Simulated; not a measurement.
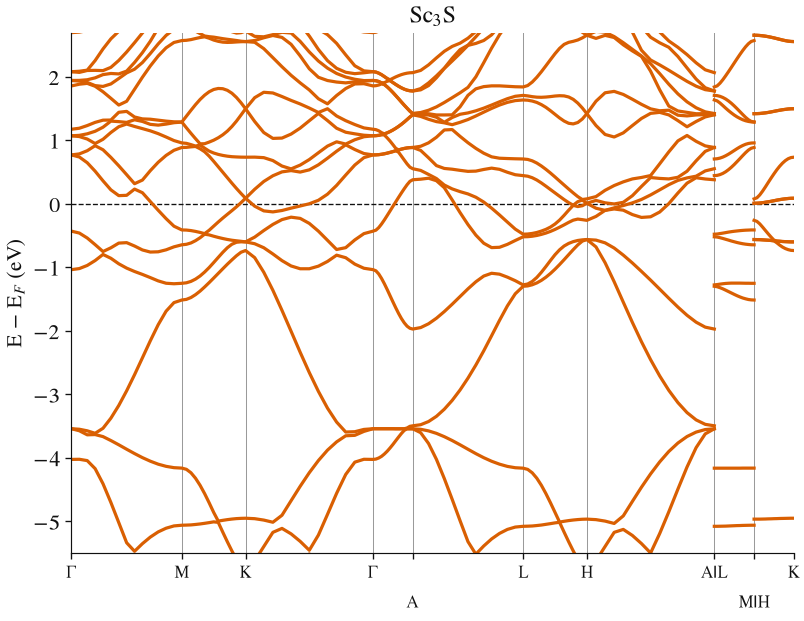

Band structure of Sc3S, space group P-3m1 (No. 164), 4 atoms in the cell. DFT PBE, scalar-relativistic, plane waves, PAW, no spin polarisation, 18×18×6 k mesh, 420 eV cutoff, Gaussian smearing of 0.1 eV. Energies are counted from the Fermi level.

A metal: bands cross the Fermi level along this path. At M the nearest levels lie 0.41 eV below and 0.89 eV above the Fermi level.

The structure is an invented one, so it need not be a known or stable phase.

A run of the PBE single point behind this (4 atoms in its input) took 94 s (wall time) on one thread of Arm Neoverse V2, with a peak memory of 0.82 GiB. The host was shared with other jobs. The program was a development build.
